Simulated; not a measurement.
# Hybrid functionals on glassy 76SiO2-24MgO (mol %) (94 atoms), part 2 of 4

Wanted: a ladder of functionals for glassy 76SiO2-24MgO (mol %) (94 atoms) at one geometry.

Kohn-Sham DFT, PBE, PAW (set soft_2), plane waves.

The cell: 26 Si, 8 Mg and 60 O. The quench rate of 50 K/ps far exceeds what a furnace or splat quench reaches. The network of bonds at the start is that of the classical potential that made the cell. The Brillouin zone is sampled at Γ only, in a cell whose shortest periodic width is 11 Å.

So far. Step 2 (Plane-wave single point): The r.m.s. force component of 1.3 eV/Å and the pressure of 3.4 GPa set the scale for the differences below.

## 3. Functional HSE06

HSE06 mixes in a quarter of exact exchange at short range, which counters self-interaction, at a higher cost.

This step: Kohn-Sham DFT, HSE06, PAW (set soft_2), plane waves.

Contents of input.yaml:

```yaml
crystal:
  lattice:
    - [10.79285, 0.0, 0.0]
    - [0.0, 10.79285, 0.0]
    - [0.0, 0.0, 10.79285]
  atoms:
    [... the 94 atom lines of step 2 ...]
kpoints:
  mp_grid: { grid: [1, 1, 1] }
hamiltonian:
  xc: hse06
scf:
  occupations: { method: fixed }
output:
  forces: true
  stress: true
  populations: true
  dos:
    method: { smearing: { sigma: 0.08 } }
    de: 0.1
    projected: { site_lists: { Mg: [Mg], O: [O], Si: [Si] } }
  eigenvalues: true
```

On the command line:

```
$ dft run input.yaml --threads 4 --pin off --max-ram 8192MiB --backend cpu --events-out ev --progress --plain --runs-dir out
```

Log:

```text
Warning: output.stress: scf.convergence.dr2_threshold = 1e-7 eV (the SCF's general default) is looser than the 1.6e-9 eV advised for a printed stress (1e-10 eV for each atom of the cell: 94, of which 16 are counted). What an SCF threshold leaves in a stress goes as its square root, and in the free energy as the threshold itself, and one threshold admits the most on a small cell: [...]
Warning: output.stress: scf.exx.energy_threshold = 1e-6 eV is looser than the 1.6e-7 eV advised for a stress under a hybrid functional (1e-8 eV for each atom of the cell: 94, of which 16 are counted). Every SCF of the exchange loop can meet its threshold on dr2 while the loop round them stops early: [...]
exact exchange: scf.exx.singularity resolves to wigner_seitz, which cuts the screened interaction at the faces of the exchange supercell's Wigner-Seitz cell, so that each pair interacts once, at the shortest of its separations (the periodic images that this leaves out come, [...]
[...]
davidson cushion auto → on  (no smearing: the cushion is to keep the highest requested band from converging to the state above it; pin scf.eigensolver.cushion to override)
Crystal: 94 atoms, lattice volume = 1257.212 Å³
Basis set: ecut = 420 eV, 24573 PW (Γ), exchange–correlation on 150×150×150 points (8 copies of the dense FFT grid, shifted against one another)
Bands: 366, of which v1, the nominal top of the filled ones, is band 272 counted from 1 (271 counted from 0)
Symmetry: 1 space group operations
[...]
k-points: 1
[...]
SCF iter   1: F=—  HF=-66061.451042 eV  |F-HF|=—  |Δ(HF+E_count)|=         —  Δρ=2.29e-3  dr2=1.09e-1  ethr=1.77e-3  ⟨swp⟩=10.0  Hψ=2039  notcnv=0
[...]
iter 5 solved again at ethr=1.21e-8 eV; its pass at ethr=1.23e-7 eV (dr2=6.60e-5 eV) is discarded
SCF iter   5: F=-66061.459267 eV  HF=-66061.459235 eV  |F-HF|=3.24e-5  |Δ(HF+E_count)|=   4.57e-4  Δρ=9.48e-5  dr2=6.66e-5  ethr=1.21e-8  ⟨swp⟩=3.0  Hψ=1882  notcnv=0
SCF 1 stopped early in 5 iterations: F = -66061.459267 eV  dr2 = 6.66e-5
[...]
Exchange kernel: α = 0.2500, screened, ω = 0.2079 Å⁻¹, Wigner–Seitz truncation, v(0) = 940.3585 eV·Å³, q-mesh 1×1×1, nearest image of the exchange supercell L = 10.79 Å, pair-density grid 54×54×54, without the augmentation charges, whose exchange is taken in its separable form (sized by the pseudopotential files, [...]
Frozen-core exchange: fock
SCF iter   1: F=—  HF=-66071.290033 eV  |F-HF|=—  |Δ(HF+E_count)|=         —  Δρ=6.88e-3  dr2=4.98e-1  ethr=1.22e-7  ⟨swp⟩=12.0  Hψ=2410  notcnv=0
[...]
SCF iter   6: F=—  HF=-66071.271264 eV  |F-HF|=—  |Δ(HF+E_count)|=   2.51e-4  Δρ=1.30e-4  dr2=2.16e-4  ethr=1.22e-7  ⟨swp⟩=4.0  Hψ=1069  notcnv=0
SCF iter   7: F=-66071.271204 eV  HF=-66071.271207 eV  |F-HF|=3.59e-6  |Δ(HF+E_count)|=   5.65e-5  Δρ=2.48e-5  dr2=3.45e-5  ethr=3.42e-8  ⟨swp⟩=4.0  Hψ=889  notcnv=0
SCF 2 stopped early in 7 iterations: F = -66071.271204 eV  dr2 = 3.45e-5
  Residual-converged pass: ⟨swp⟩=4.0  Hψ=1170  notcnv=0  max |occ|·‖R‖ = 4.1e-6 eV (tolerance 6.7e-6 eV)  dr2=3.45e-5  dr2_onsite=3.32e-7  max |Δocc| = 0.0e0
hybrid outer 1: dexx = +1.818e-1 eV, tail = 2.75e-4 eV
[...]
Frozen-core exchange: fock
SCF iter   1: F=—  HF=-66071.268985 eV  |F-HF|=—  |Δ(HF+E_count)|=         —  Δρ=2.78e-5  dr2=5.60e-6  ethr=2.53e-7  ⟨swp⟩=6.0  Hψ=883  notcnv=0
[...]
SCF iter   5: F=-66071.268988 eV  HF=-66071.268988 eV  |F-HF|=1.80e-9  |Δ(HF+E_count)|=   9.81e-9  Δρ=6.50e-7  dr2=4.47e-9  ethr=7.56e-12 (applied; sched 5.88e-12)  ⟨swp⟩=4.0  Hψ=819  notcnv=0
SCF 3 converged in 5 iterations: F = -66071.268988 eV  dr2 = 4.47e-9
[...]
hybrid outer 2: dexx = +1.991e-6 eV, tail = 5.16e-8 eV, Δε = 1.59e-3 eV (about 2.78e-5 eV left of the loop's levels), ΔF = 3.70e-3 eV/Å (tail 3.08e-4)
hybrid SCF converged: 2 outer / 12 inner (+5 warm-up), last move |dexx| = 1.99e-6 eV, tail = 5.16e-8 eV
Stability not checked: this state was not tested for a lower state beside it, because the functional holds exact exchange (a hybrid, or Hartree-Fock), whose exchange loop this test does not read (fock_operator; see scf.lower_state_search)
Free energy (F): -66071.268988 eV
Frozen-core exchange: fock
[...]
Internal energy: -66071.268988 eV  (E = F + TS)
E sigma→0 (E₀):  -66071.268988 eV
Fermi energy:    3.334312 eV
[...]
Σ components = -66071.268988   (vs F -66071.268988, Δ=0.00e0)
--- Forces (eV/Å), atoms counted from 1 ---
  atom   1  Si    -1.75658848     0.63352492    -0.97971149
  atom   2  Si    -1.16199539    -2.52496032    -1.13264171
  atom   3  Si    -2.12770922     0.24312806     0.09746750
  atom   4  Si    -0.41446494    -2.23756584    -1.58526709
[...]
atom  94  O     -1.63188034     1.33983998    -2.00974384
  max |Σ_I F_I| component: 1.41e-4 eV/Å
--- Stress (GPa, compression-positive) ---
       -4.881764       1.010774       1.284347
        1.010778      -1.760208      -0.837151
        1.284344      -0.837157       2.616528
  P = ⅓ Tr σ = -1.3418 GPa (-13.418 kbar)
--- Band table (eV) ---
[...]
--- Löwdin populations: 94 sites ---
  site symbol       q [e]
     0     Si      2.1591
     1     Si      2.1480
     2     Si      2.1626
[...]
93      O      7.0313
  spilling = 0.012240 (of n_electrons = 544.000000)
```

Wall time 2.1 min (4 threads of Intel Xeon 6975P-C (Granite Rapids), shared host); peak memory 3.9 GiB; 8 min of CPU time.

The program notes that the exchange threshold is loose for the stress and the SCF threshold is loose for the stress.

Forces differ from the reference by 161 meV/Å r.m.s., 13 % of their size; the pressure by -4.8 GPa and the gap by +1.6 eV. It took 2.1 min and 17 cycles; the reference's time can't be set against it, since the two runs asked for unlike analyses.

Numbers from this run:

```yaml
free_energy: -66071.2690 eV
free_energy_per_atom: -702.8858 eV/atom
scf_cycles: 17
pressure: -1.342 GPa
r_m_s_force_component: 1.24 eV/Å
longest_force: 6.055 eV/Å
fermi_energy: 3.334 eV
spacing_of_highest_filled_and_lowest_empty_level: 3.869 eV
spilling_of_the_projection: 0.01224
```

Length of the force by element and coordination:

```
element  coordination  atoms  mean length of the force (eV/Å)  spread  least  most
     Mg           all      8                             1.06   0.221  0.656  1.39
     Mg             3      3                             1.13   0.167  0.986  1.37
     Mg             4      5                             1.01   0.236  0.656  1.39
      O           all     60                             1.57   0.846  0.225  3.92
      O             2     47                             1.57   0.862  0.225  3.92
      O             3     13                             1.57   0.784  0.622  3.68
     Si           all     26                             2.76    1.14  0.819  6.05
```

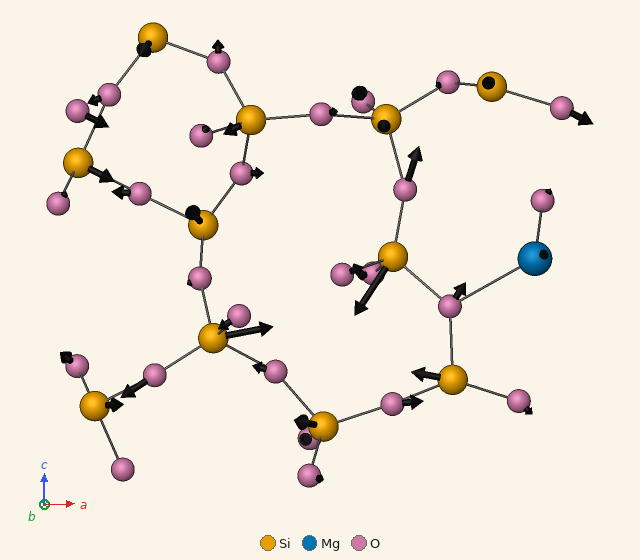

Forces as arrows; the longest in the cell is 6.05 eV/Å. Drawn is a slice 4 Å thick, seen along the normal of the ac plane. Bonds to atoms that aren't drawn are left out.

Löwdin charges by element and coordination (they lack the spilled electrons, 0.071 e an atom on average):

```
element  coordination  atoms  mean charge (e)  spread  least    most
     Mg           all      8             1.66  0.0179   1.64    1.70
     Mg             3      3             1.68  0.0128   1.66    1.70
     Mg             4      5             1.65  0.0133   1.64    1.67
      O           all     60           -0.898   0.108  -1.11  -0.797
      O             2     47           -0.871  0.0895  -1.07  -0.797
      O             3     13           -0.998   0.109  -1.11  -0.866
     Si           all     26             1.82  0.0373   1.70    1.88
```

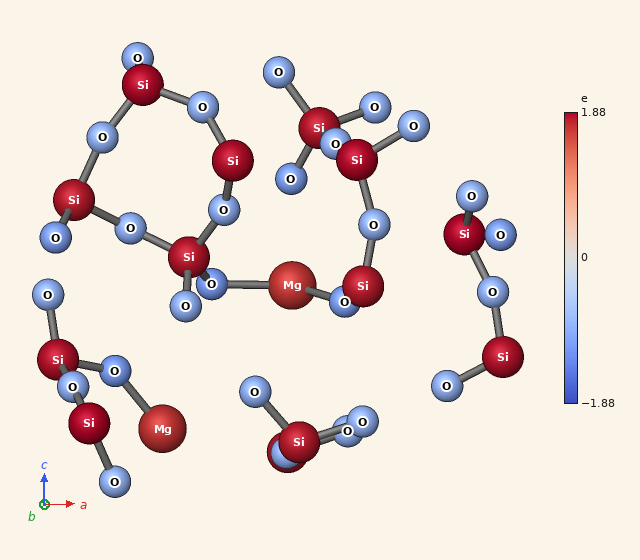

Atoms coloured by Löwdin charge. Drawn is a slice 4 Å thick, seen along the normal of the ac plane. Bonds to atoms that aren't drawn are left out.

Density of states as counts of states in windows of 1 eV (from the Fermi level), total and the larger projections:

```
from (eV)  to (eV)  total   O p  Si p
      -10       -9   15.0  10.9   1.8
       -9       -8   22.6  17.3   3.8
       -8       -7   27.9  21.8   4.6
       -7       -6   29.2  24.3   2.8
       -6       -5   45.3  39.4   2.9
       -5       -4   60.2  55.2   2.4
       -4       -3   58.8  55.4   1.5
       -3       -2   38.2  36.5   0.7
       -2       -1   30.8  29.5   0.6
       -1        0    7.1   6.8   0.1
        0        1    0.8   0.8   0.0
        1        3    0.0   0.0   0.0
        3        4    2.0   0.1   0.1
        4        5    1.2   0.1   0.1
```

The curve was stored every 0.10 eV, coarse against its broadening of 0.08 eV, so these counts are rough.

With fixed occupations the program's Fermi level is the highest filled level; weight inside the gap is the broadening of levels at its edges.

Between -26 and -10 eV lie 144 more states.

The stored curve holds about 480 of the 544 electrons; the rest, give or take the few that broadening carries across the Fermi level, lie in deeper levels below its range.

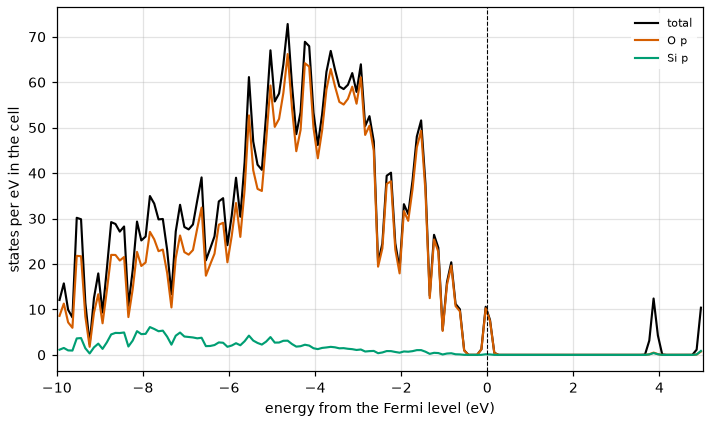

Total and projected density of states, with the broadening of the input.

The levels nearest the highest filled one (over half full), pooled over k-points and spins:

```
level less the highest filled one (eV)  occupation
                                 -1.19           2
                                 -1.14           2
                                -0.900           2
                                -0.853           2
                                -0.679           2
                                     0           2
                                  3.87           0
                                  5.00           0
                                  5.55           0
                                  5.64           0
                                  5.81           0
                                  6.05           0
```

## 4. Functional r2SCAN (500 eV)

The meta-GGA r2SCAN uses the kinetic energy density as well as the density and its gradient. Besides, the cutoff goes from 420 to 500 eV.

This step: Kohn-Sham DFT, r2SCAN, PAW (set soft_2), plane waves.

input.yaml: that of step 3 with these lines changed.

```diff
@@ -10,3 +10,3 @@
 hamiltonian:
-  xc: hse06
+  xc: r2scan
 scf:
```

Log:

```text
[...]
Crystal: 94 atoms, lattice volume = 1257.212 Å³
Basis set: ecut = 500 eV, 31919 PW (Γ), exchange–correlation on 320×320×320 points (64 copies of the dense FFT grid, shifted against one another)
Bands: 366, of which v1, the nominal top of the filled ones, is band 272 counted from 1 (271 counted from 0)
Symmetry: 1 space group operations
[...]
k-points: 1
[...]
SCF iter   1: F=—  HF=-66247.721197 eV  |F-HF|=—  |Δ(HF+E_count)|=         —  Δρ=7.85e-3  dr2=8.13e-1  dr2_τ=7.38e0  ethr=1.77e-3  ⟨swp⟩=4.0  Hψ=1404  notcnv=0  defer=92
[...]
SCF iter   8: F=—  HF=-66250.161613 eV  |F-HF|=—  |Δ(HF+E_count)|=   1.76e-6  Δρ=8.95e-6  dr2=9.22e-7  dr2_τ=1.08e-7  ethr=8.05e-10  ⟨swp⟩=2.0  Hψ=512  notcnv=0  defer=89
SCF iter   9: F=-66250.161613 eV  HF=-66250.161613 eV  |F-HF|=3.50e-8  |Δ(HF+E_count)|=   8.32e-8  Δρ=2.14e-6  dr2=6.17e-8  dr2_τ=5.96e-9  ethr=1.84e-11  ⟨swp⟩=16.0  Hψ=2717  notcnv=0
SCF 1 converged in 9 iterations: F = -66250.161613 eV  dr2 = 6.17e-8
[...]
SCF converged after 9 iterations
Free energy (F): -66250.161613 eV
[...]
Internal energy: -66250.161613 eV  (E = F + TS)
E sigma→0 (E₀):  -66250.161613 eV
Fermi energy:    4.161163 eV
[...]
Σ components = -66250.161613   (vs F -66250.161613, Δ=0.00e0)
--- Forces (eV/Å), atoms counted from 1 ---
  atom   1  Si    -1.72034310     0.60160269    -0.94829482
  atom   2  Si    -1.12577168    -2.48445267    -1.08176792
  atom   3  Si    -2.12312077     0.26955807     0.05923554
  atom   4  Si    -0.34189871    -2.23389198    -1.60093388
[...]
atom  94  O     -1.65429016     1.35222314    -2.10438699
  max |Σ_I F_I| component: 2.59e-4 eV/Å
--- Stress (GPa, compression-positive) ---
       -4.844771       0.969787       1.282910
        0.969789      -1.699676      -0.817470
        1.282910      -0.817471       2.599479
  P = ⅓ Tr σ = -1.3150 GPa (-13.150 kbar)
--- Band table (eV) ---
[...]
--- Löwdin populations: 94 sites ---
  site symbol       q [e]
     0     Si      2.1561
     1     Si      2.1450
     2     Si      2.1606
[...]
93      O      7.0299
  spilling = 0.012103 (of n_electrons = 544.000000)
```

Run time: 19 s. Hardware: 4 threads; peak memory 3.3 GiB.

Forces differ from the reference by 132 meV/Å r.m.s., 10 % of their size; the pressure by -4.7 GPa and the gap by +0.54 eV. It took 19 s and 9 cycles; the reference's time can't be set against it, since the two runs asked for unlike analyses.

## 5. Functional LDA

LDA has no gradient correction and tends to overbind.

This step: Kohn-Sham DFT, LDA, PAW (set soft_2), plane waves.

input.yaml: that of step 4 with these lines changed.

```diff
@@ -10,3 +10,3 @@
 hamiltonian:
-  xc: r2scan
+  xc: lda
 scf:
```

Log:

```text
[...]
Crystal: 94 atoms, lattice volume = 1257.212 Å³
Basis set: ecut = 420 eV, 24573 PW (Γ)
Bands: 366, of which v1, the nominal top of the filled ones, is band 272 counted from 1 (271 counted from 0)
Symmetry: 1 space group operations
[...]
k-points: 1
[...]
SCF iter   1: F=—  HF=-64452.527185 eV  |F-HF|=—  |Δ(HF+E_count)|=         —  Δρ=1.36e-2  dr2=2.13e0  ethr=1.77e-3  ⟨swp⟩=4.0  Hψ=1404  notcnv=0  defer=92
[...]
SCF iter   9: F=—  HF=-64451.870132 eV  |F-HF|=—  |Δ(HF+E_count)|=   7.28e-7  Δρ=7.35e-6  dr2=5.51e-7  ethr=1.92e-10  ⟨swp⟩=2.0  Hψ=516  notcnv=0  defer=89
SCF iter  10: F=-64451.870131 eV  HF=-64451.870131 eV  |F-HF|=7.82e-9  |Δ(HF+E_count)|=   6.81e-8  Δρ=1.17e-6  dr2=2.12e-8  ethr=1.84e-11  ⟨swp⟩=16.0  Hψ=2454  notcnv=0
SCF 1 converged in 10 iterations: F = -64451.870131 eV  dr2 = 2.12e-8
[...]
SCF converged after 10 iterations
Free energy (F): -64451.870131 eV
[...]
Internal energy: -64451.870131 eV  (E = F + TS)
E sigma→0 (E₀):  -64451.870131 eV
Fermi energy:    4.125566 eV
[...]
Σ components = -64451.870131   (vs F -64451.870131, Δ=0.00e0)
--- Forces (eV/Å), atoms counted from 1 ---
  atom   1  Si    -1.63602762     0.56575731    -0.89032126
  atom   2  Si    -1.06682550    -2.40353052    -1.04421561
  atom   3  Si    -2.03322328     0.30385364     0.04661157
  atom   4  Si    -0.30760506    -2.11487437    -1.61655272
[...]
atom  94  O     -1.57018350     1.38716187    -2.11152781
  max |Σ_I F_I| component: 1.45e-4 eV/Å
--- Stress (GPa, compression-positive) ---
       -6.672057       0.943317       1.227013
        0.943317      -3.918823      -0.793529
        1.227013      -0.793529       0.373311
  P = ⅓ Tr σ = -3.4059 GPa (-34.059 kbar)
--- Band table (eV) ---
[...]
--- Löwdin populations: 94 sites ---
  site symbol       q [e]
     0     Si      2.2716
     1     Si      2.2576
     2     Si      2.2759
[...]
93      O      6.9730
  spilling = 0.012490 (of n_electrons = 544.000000)
```

It took 7.8 s on 4 threads; peak memory 1.5 GiB; 29 s of CPU time.

Forces differ from the reference by 159 meV/Å r.m.s., 13 % of their size; the pressure by -6.8 GPa and the gap by -0.14 eV.

## 6. Functional PBE0

PBE0 mixes in a quarter of exact exchange at all ranges.

This step: Kohn-Sham DFT, PBE0, PAW (set soft_2), plane waves.

input.yaml: that of step 5 with these lines changed.

```diff
@@ -10,3 +10,3 @@
 hamiltonian:
-  xc: lda
+  xc: pbe0
 scf:
```

Log:

```text
[...]
Crystal: 94 atoms, lattice volume = 1257.212 Å³
Basis set: ecut = 420 eV, 24573 PW (Γ), exchange–correlation on 150×150×150 points (8 copies of the dense FFT grid, shifted against one another)
Bands: 366, of which v1, the nominal top of the filled ones, is band 272 counted from 1 (271 counted from 0)
Symmetry: 1 space group operations
[...]
k-points: 1
[...]
SCF iter   1: F=—  HF=-66061.476547 eV  |F-HF|=—  |Δ(HF+E_count)|=         —  Δρ=2.29e-3  dr2=1.09e-1  ethr=1.77e-3  ⟨swp⟩=10.0  Hψ=2039  notcnv=0
[...]
SCF iter   5: F=-66061.484805 eV  HF=-66061.484773 eV  |F-HF|=3.23e-5  |Δ(HF+E_count)|=   4.58e-4  Δρ=9.47e-5  dr2=6.65e-5  ethr=1.21e-8  ⟨swp⟩=3.0  Hψ=1882  notcnv=0
SCF 1 stopped early in 5 iterations: F = -66061.484805 eV  dr2 = 6.65e-5
[...]
Frozen-core exchange: fock
SCF iter   1: F=—  HF=-66082.312559 eV  |F-HF|=—  |Δ(HF+E_count)|=         —  Δρ=6.54e-3  dr2=4.60e-1  ethr=1.22e-7  ⟨swp⟩=12.0  Hψ=2411  notcnv=0
[...]
SCF iter   6: F=—  HF=-66082.358118 eV  |F-HF|=—  |Δ(HF+E_count)|=   3.06e-4  Δρ=1.23e-4  dr2=2.15e-4  ethr=9.96e-8  ⟨swp⟩=4.0  Hψ=1124  notcnv=0
SCF iter   7: F=-66082.358066 eV  HF=-66082.358069 eV  |F-HF|=2.96e-6  |Δ(HF+E_count)|=   4.96e-5  Δρ=2.46e-5  dr2=1.38e-5  ethr=2.94e-8  ⟨swp⟩=4.0  Hψ=915  notcnv=0
SCF 2 stopped early in 7 iterations: F = -66082.358066 eV  dr2 = 1.38e-5
[...]
hybrid outer 1: dexx = +2.357e-1 eV, tail = 3.14e-4 eV
Frozen-core exchange: fock
SCF iter   1: F=—  HF=-66082.356265 eV  |F-HF|=—  |Δ(HF+E_count)|=         —  Δρ=3.38e-5  dr2=8.51e-6  ethr=2.89e-7  ⟨swp⟩=6.0  Hψ=887  notcnv=0
[...]
SCF iter   5: F=—  HF=-66082.356268 eV  |F-HF|=—  |Δ(HF+E_count)|=   2.78e-8  Δρ=1.06e-6  dr2=1.39e-8  ethr=1.80e-11  ⟨swp⟩=4.0  Hψ=1029  notcnv=0
SCF iter   6: F=-66082.356268 eV  HF=-66082.356268 eV  |F-HF|=2.33e-10  |Δ(HF+E_count)|=   3.48e-9  Δρ=2.68e-7  dr2=7.64e-10  ethr=1.39e-11 (applied; sched 2.09e-12)  ⟨swp⟩=2.0  Hψ=806  notcnv=0
SCF 3 converged in 6 iterations: F = -66082.356268 eV  dr2 = 7.64e-10
[...]
Free energy (F): -66082.356269 eV
Frozen-core exchange: fock
[...]
Internal energy: -66082.356269 eV  (E = F + TS)
E sigma→0 (E₀):  -66082.356269 eV
Fermi energy:    2.924708 eV
[...]
Σ components = -66082.356269   (vs F -66082.356269, Δ=0.00e0)
--- Forces (eV/Å), atoms counted from 1 ---
  atom   1  Si    -1.75438762     0.63605638    -0.97808190
  atom   2  Si    -1.16238605    -2.52952134    -1.13464879
  atom   3  Si    -2.12501879     0.24156947     0.09849245
  atom   4  Si    -0.41750980    -2.23086114    -1.57659869
[...]
atom  94  O     -1.62269139     1.33385216    -1.99947561
  max |Σ_I F_I| component: 3.67e-4 eV/Å
--- Stress (GPa, compression-positive) ---
       -4.973530       1.011379       1.282635
        1.011385      -1.847629      -0.835660
        1.282629      -0.835665       2.525713
  P = ⅓ Tr σ = -1.4318 GPa (-14.318 kbar)
--- Band table (eV) ---
[...]
--- Löwdin populations: 94 sites ---
  site symbol       q [e]
     0     Si      2.1592
     1     Si      2.1480
     2     Si      2.1627
[...]
93      O      7.0313
  spilling = 0.012236 (of n_electrons = 544.000000)
```

Elapsed: 2.2 min, on 4 threads; peak memory 3.9 GiB.

Forces differ from the reference by 165 meV/Å r.m.s., 13 % of their size; the pressure by -4.9 GPa and the gap by +2.4 eV. It took 2.2 min and 18 cycles; the reference's time can't be set against it, since the two runs asked for unlike analyses.

[end of part 2 of 4]

[Logs are printed without paths, hosts, clocks, repeated set-up lines and the standing remarks that a program may print on its own settings, such as how far it seeks lower states.]

[Hosts, paths, dates, database ids (printed as entryN), source tags and the programs' standing remarks are cut or masked in the printed files.]
